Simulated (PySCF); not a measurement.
# C2H7GaSe (SMILES [CH3][GaH][Se]C): levels of theory compared

Wanted: a comparison of 5 runs (HF/STO-3G, HF/3-21G, HF/def2-SVP, PBE/pcseg-1, PBE0/def2-SVP) of C2H7GaSe. The job is set up through a Python script.

The calculation is run with PySCF 2.14.0.

## 1. The system as given

C2H7GaSe: 11 atoms, total charge 0, spin state singlet. SMILES: `[CH3][GaH][Se]C`. The coordinates come from a PBE0-D4/def2-TZVP relaxation. This is one conformer, not always the lowest.

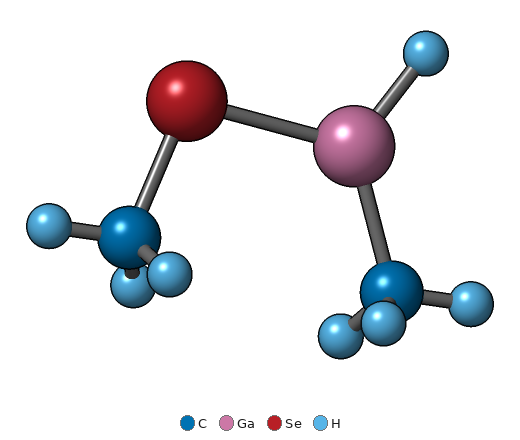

The structure, seen from a chosen angle (carbon blue, gallium pink, selenium red, hydrogen blue).

## 2. Energy and forces at HF/STO-3G (run 1)

File run.py:

```python
# [CH3][GaH][Se]C
import pyscf.grad
from pyscf import gto

mol = gto.M(
    atom='''
C     -1.470800     0.878700     0.076500
Ga    -0.603100    -0.234900     1.443100
Se     1.410200    -1.262400     0.916700
C      1.641600    -0.631500    -0.925300
H     -1.632700     0.302000    -0.837100
H     -2.430500     1.263200     0.423200
H     -0.828600     1.725000    -0.180000
H     -1.123500    -0.517600     2.892100
H      1.707700     0.453700    -0.950300
H      2.574700    -1.059300    -1.287300
H      0.820500    -0.973800    -1.550900
''',
    max_memory=1860,
    verbose=4,
    basis='sto-3g',
)

calc0 = mol.RHF()
calc0.conv_tol = 1e-10
calc0.kernel()
if not calc0.converged:
    calc0 = calc0.newton().run(calc0.mo_coeff, calc0.mo_occ)

e_final = calc0.e_tot
print('E(%s) = %.9f' % ('HF', e_final))
grad = calc0.Gradients().kernel()
calc0.analyze()
```

Launch:

```console
$ OMP_NUM_THREADS=1 python run.py
```

The program printed:

```text
PySCF version 2.14.0

[... 91 lines left out ...]
Two-electron Coulomb Energy =         2441.524703621692424
[... 7 lines left out ...]
MO #5   energy= -53.4453710498047  occ= 2
[... 5 lines left out ...]
MO #11  energy= -11.0509868918909  occ= 2
[... 5 lines left out ...]
MO #17  energy= -5.75796158849237  occ= 2
[... 5 lines left out ...]
MO #23  energy= -1.64857517595917  occ= 2
[... 5 lines left out ...]
MO #29  energy= -0.552500985854711 occ= 2
[... 5 lines left out ...]
MO #35  energy= -0.380303302426558 occ= 2
[... 5 lines left out ...]
MO #41  energy= -0.263996812580995 occ= 2
[... 5 lines left out ...]
MO #47  energy= 0.60692969862595   occ= 0
[... 5 lines left out ...]
MO #53  energy= 0.76668340317689   occ= 0
[... 28 lines left out ...]
pop of  2 Se 4s           1.77691
pop of  2 Se 2px          2.00000
pop of  2 Se 2py          2.00000
pop of  2 Se 2pz          2.00000
pop of  2 Se 3px          1.99949
pop of  2 Se 3py          1.99974
pop of  2 Se 3pz          1.99939
pop of  2 Se 4px          1.44379
pop of  2 Se 4py          1.67649
pop of  2 Se 4pz          1.12690
pop of  2 Se 3dxy         1.99931
pop of  2 Se 3dyz         1.99949
pop of  2 Se 3dz^2        1.99872
pop of  2 Se 3dxz         1.99963
pop of  2 Se 3dx2-y2      1.99956
pop of  3 C 1s            1.99979
pop of  3 C 2s            1.06222
pop of  3 C 2px           1.05682
pop of  3 C 2py           1.04385
pop of  3 C 2pz           0.99283
pop of  4 H 1s            0.96786
pop of  5 H 1s            0.96787
pop of  6 H 1s            0.96733
pop of  7 H 1s            1.08232
pop of  8 H 1s            0.95927
pop of  9 H 1s            0.95380
pop of  10 H 1s           0.95931
 ** Mulliken atomic charges  **
charge of    0C =     -0.21284
charge of    1Ga =      0.24543
charge of    2Se =     -0.01932
charge of    3C =     -0.15551
charge of    4H =      0.03214
charge of    5H =      0.03213
charge of    6H =      0.03267
charge of    7H =     -0.08232
charge of    8H =      0.04073
charge of    9H =      0.04620
charge of   10H =      0.04069
Dipole moment(X, Y, Z, Debye): -0.83983,  0.96601, -1.04484
```

It took 8.1 s on 1 thread of Intel Xeon at 2.70GHz, shared host; peak memory 0.13 GiB.

## 3. Energy and gradient at HF/3-21G (run 2)

File calc.py:

```python
from pyscf import gto

mol = gto.M(
    atom=[
    ('C', (-1.470800, 0.878700, 0.076500)),
    ('Ga', (-0.603100, -0.234900, 1.443100)),
    ('Se', (1.410200, -1.262400, 0.916700)),
    ('C', (1.641600, -0.631500, -0.925300)),
    ('H', (-1.632700, 0.302000, -0.837100)),
    ('H', (-2.430500, 1.263200, 0.423200)),
    ('H', (-0.828600, 1.725000, -0.180000)),
    ('H', (-1.123500, -0.517600, 2.892100)),
    ('H', (1.707700, 0.453700, -0.950300)),
    ('H', (2.574700, -1.059300, -1.287300)),
    ('H', (0.820500, -0.973800, -1.550900)),
],
    basis='3-21g',
    max_memory=1860,
    spin=0,
    verbose=4,
)

myscf = mol.RHF()
myscf.conv_tol = 1e-10
myscf.kernel()
if not myscf.converged:
    myscf = myscf.newton().run(myscf.mo_coeff, myscf.mo_occ)

etot = myscf.e_tot
print('Final energy', etot)
grad = myscf.nuc_grad_method().kernel()
dip = myscf.dip_moment()
pop, q = myscf.mulliken_pop()
```

Launch:

```console
$ OMP_NUM_THREADS=1 python calc.py
```

The program printed:

```text
PySCF version 2.14.0

[... 65 lines left out ...]
converged SCF energy = -4381.7268630626
Final energy -4381.7268630626
[... 11 lines left out ...]
Dipole moment(X, Y, Z, Debye): -1.40135,  1.46475, -1.40765
[... 49 lines left out ...]
pop of  2 Se 3dxy         1.99879
pop of  2 Se 3dyz         1.99778
pop of  2 Se 3dz^2        1.99591
pop of  2 Se 3dxz         1.99872
pop of  2 Se 3dx2-y2      1.99939
pop of  3 C 1s            1.98777
pop of  3 C 2s            0.34561
pop of  3 C 3s            1.21500
pop of  3 C 2px           0.56192
pop of  3 C 2py           0.55240
pop of  3 C 2pz           0.45667
pop of  3 C 3px           0.60350
pop of  3 C 3py           0.58906
pop of  3 C 3pz           0.59706
pop of  4 H 1s            0.45634
pop of  4 H 2s            0.32461
pop of  5 H 1s            0.45824
pop of  5 H 2s            0.31741
pop of  6 H 1s            0.45594
pop of  6 H 2s            0.32476
pop of  7 H 1s            0.39783
pop of  7 H 2s            0.79548
pop of  8 H 1s            0.46664
pop of  8 H 2s            0.29713
pop of  9 H 1s            0.46272
pop of  9 H 2s            0.28455
pop of  10 H 1s           0.46668
pop of  10 H 2s           0.29748
 ** Mulliken atomic charges  **
charge of    0C =     -1.03469
charge of    1Ga =      0.89182
charge of    2Se =     -0.14231
charge of    3C =     -0.90900
charge of    4H =      0.21904
charge of    5H =      0.22434
charge of    6H =      0.21930
charge of    7H =     -0.19331
charge of    8H =      0.23623
charge of    9H =      0.25272
charge of   10H =      0.23584
```

Wall time 6.6 s (1 thread of Intel Xeon at 2.70GHz, shared host); peak memory 0.15 GiB.

Runs 3 to 4 aren't shown in full; the table further down has their settings and results.

## 4. Energy and forces at PBE0/def2-SVP (run 5)

File input.py:

```python
from pyscf import gto, dft

system = gto.Mole()
system.atom = [
    ('C', (-1.470800, 0.878700, 0.076500)),
    ('Ga', (-0.603100, -0.234900, 1.443100)),
    ('Se', (1.410200, -1.262400, 0.916700)),
    ('C', (1.641600, -0.631500, -0.925300)),
    ('H', (-1.632700, 0.302000, -0.837100)),
    ('H', (-2.430500, 1.263200, 0.423200)),
    ('H', (-0.828600, 1.725000, -0.180000)),
    ('H', (-1.123500, -0.517600, 2.892100)),
    ('H', (1.707700, 0.453700, -0.950300)),
    ('H', (2.574700, -1.059300, -1.287300)),
    ('H', (0.820500, -0.973800, -1.550900)),
]
system.charge = 0
system.spin = 0
system.basis = 'def2-svp'
system.verbose = 3
system.max_memory = 1860
system.build()

myscf = dft.RKS(system)
myscf.xc = 'pbe0'
myscf.grids.level = 5
myscf.conv_tol = 1e-10
myscf.kernel()
if not myscf.converged:
    myscf = myscf.newton().run(myscf.mo_coeff, myscf.mo_occ)

e_final = myscf.e_tot
print('E = %.10f Eh' % e_final)
grad = myscf.nuc_grad_method().kernel()
myscf.analyze()
```

Launch:

```console
$ OMP_NUM_THREADS=1 python input.py
```

The program printed:

```text
converged SCF energy = -4405.62783918436
[... 15 lines left out ...]
MO #6   energy= -52.2015624607969  occ= 2
[... 10 lines left out ...]
MO #17  energy= -5.55738221045902  occ= 2
[... 10 lines left out ...]
MO #28  energy= -0.851489712547473 occ= 2
[... 10 lines left out ...]
MO #39  energy= -0.354456904960254 occ= 2
[... 10 lines left out ...]
MO #50  energy= 0.13929908111368   occ= 0
[... 10 lines left out ...]
MO #61  energy= 0.391131918623553  occ= 0
[... 10 lines left out ...]
MO #72  energy= 0.65872771231762   occ= 0
[... 10 lines left out ...]
MO #83  energy= 0.87264975949112   occ= 0
[... 10 lines left out ...]
MO #94  energy= 1.64594133157911   occ= 0
[... 10 lines left out ...]
MO #105 energy= 2.01381607516982   occ= 0
[... 10 lines left out ...]
MO #116 energy= 2.51031368460272   occ= 0
[... 10 lines left out ...]
MO #127 energy= 3.47535838319194   occ= 0
[... 12 lines left out ...]
Dipole moment(X, Y, Z, Debye): -0.75819,  1.14304, -1.58832
```

Wall time 82 s (1 thread of Intel Xeon at 2.70GHz, shared host); peak memory 1.3 GiB.

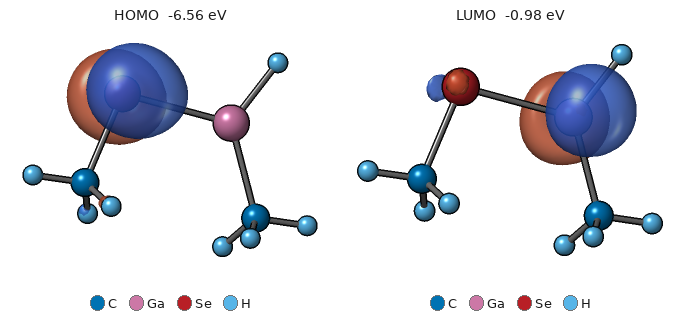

Frontier orbitals of this run, surfaces at ±0.2 Å^-3/2.

## 5. All runs side by side

```csv
run,level,integration grid,energy (Eh),dipole moment (D),HOMO energy (eV),LUMO energy (eV),wall time
1,HF/STO-3G,–,-4353.374554,1.65,-6.90,4.95,8.1 s
2,HF/3-21G,–,-4381.726863,2.47,-8.89,1.67,6.6 s
3,HF/def2-SVP,–,-4402.332996,2.24,-8.99,1.81,26 s
4,PBE/pcseg-1,5,-4405.601849,2.05,-5.57,-1.77,98 s
5,PBE0/def2-SVP,5,-4405.627839,2.10,-6.56,-0.98,82 s
```

## 6. What came out

| quantity | value |
| --- | --- |
| run 5: total energy | -4405.62784 Eh |
| run 5: dipole moment | 2.10 D |
| run 5: HOMO energy | -6.56 eV |
| run 5: LUMO energy | -0.98 eV |
| run 5: HOMO–LUMO gap | 5.58 eV |
| run 5: largest force on an atom | 0.353 eV/Å |

The dipole moment (its size) runs from 1.65 D (HF/STO-3G) to 2.47 D (HF/3-21G). The HOMO–LUMO gap runs from 3.80 eV (PBE/pcseg-1) to 11.85 eV (HF/STO-3G). The two ends differ in method and basis. Totals of different functionals can't be ranked against each other. In run 1 the basis is minimal, so the values are rough. All runs together took 3.7 min, the longest 98 s.
